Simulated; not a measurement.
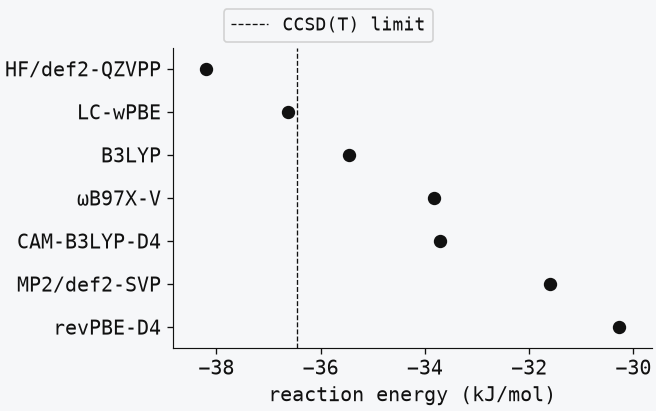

Electronic reaction energy of C₂H₉NSi (CN(C)[SiH3]) → C₂H₉NSi (CCN[SiH3]) (SMILES in brackets) at several levels (functionals in def2-TZVPP unless a basis is named), isolated molecules at PBE0-D4 triple-zeta geometries, minima by their frequencies, no zero-point or thermal terms. The line is frozen-core CCSD(T) at the basis limit (MP2 extrapolated from triple and quadruple zeta, plus CCSD(T) less MP2 in a smaller set). No dispersion term is added to LC-wPBE and B3LYP. The distance of MP2/def2-SVP to the limit includes basis error.

**Which level comes closest to the line (CCSD(T) limit), and which misses most?**

Closest LC-wPBE (−36.6 kJ/mol), against −36.5 kJ/mol; farthest revPBE-D4 (−30.3 kJ/mol).

**What range do the values span, the line included?**

From −38.2 kJ/mol (HF/def2-QZVPP) to −30.3 kJ/mol (revPBE-D4).

Known limits of this run: one conformer of each flexible molecule.
